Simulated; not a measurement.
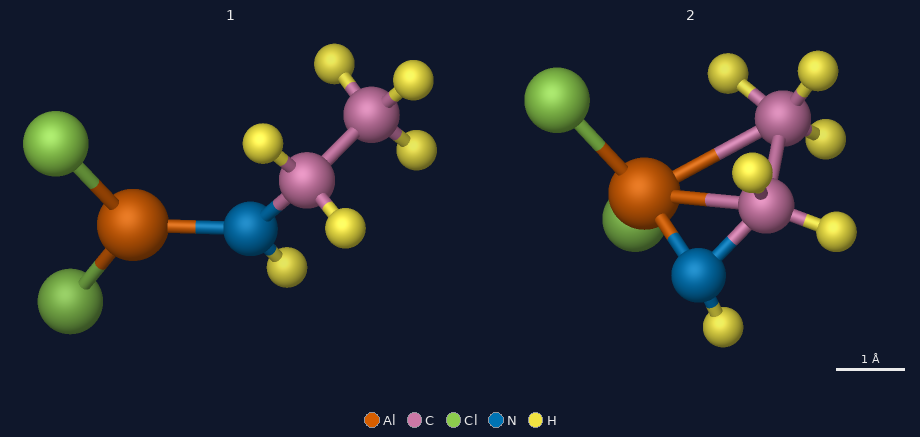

Two geometries of C2H6AlCl2N (started from a transition state, displaced along its imaginary mode), drawn at one scale. One is the start of a relaxation, the other its converged end. Style: ball-and-stick. Shown at a tilt.

These are results of an electronic-structure code, RKS PBE0-D4/def2-TZVP, not measurements. Set-up: force threshold 0.005 eV/Å; at most 200 steps.

Which of the two is the end point?

Answer. Structure 1 is the relaxed one. The largest move after the best rigid fit is that of a Cl atom, 2.03 Å. By element the largest moves are Cl 2.03 Å, H 1.34 Å, N 1.12 Å, Al 0.90 Å, C 0.77 Å. Some distances before and after: Al–H 2.202 → 3.816 Å, Al–C 2.333 → 3.914 Å, Al–C 2.144 → 2.888 Å, C–C 1.690 → 1.518 Å. Bonds break, among them: Al–C (2.33 → 3.91 Å). Bond angles that change, for instance: Al–N–C 84.1° → 128.7°, C–C–H 126.7° → 110.7°, C–C–H 98.5° → 109.5°. The energy falls by 31.2 kcal/mol in 24 accepted moves (26 points after the start). The largest force component goes from 2.1 to 0.0025 eV/Å. The line search rejected the trial steps at points 16, 25 of the run. The run took 2.7 min on 8 threads of Intel Xeon @ 2.50GHz, with other jobs on the host.
